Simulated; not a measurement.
# Neighbours in InGa₃P₄, shell by shell

InGa₃P₄ (space group P4̄3m, No. 215); a = 5.501 Å. Cell and atoms were relaxed with LDA.

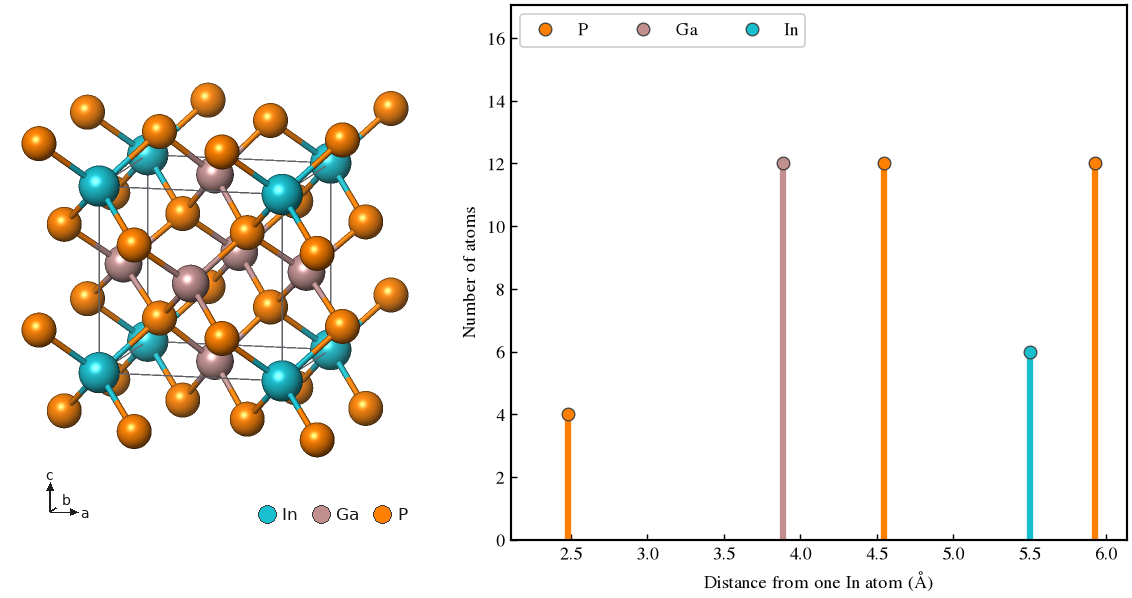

Counting outward from one In, the atoms come in shells: 4 P at 2.48 Å, 12 Ga at 3.89 Å, 12 P at 4.55 Å and 6 In at 5.50 Å. These are the distances at which a pair distribution function of the crystal peaks. The nearest other In atoms lie 5.50 Å away, 2.22 times as far as the first shell.

```
distance (Å)  element  atoms
       2.479        P      4
       3.890       Ga     12
       4.545        P     12
       5.501       In      6
       5.930        P     12
```

The structure was constructed for the calculation and doesn't come from an experiment.

The run (cell relaxation, LDA, InGa3P4, 8 atoms, k-mesh 6×6×6, cutoff 420 eV) took 10 s on 4 threads of Arm Neoverse V1, shared host.
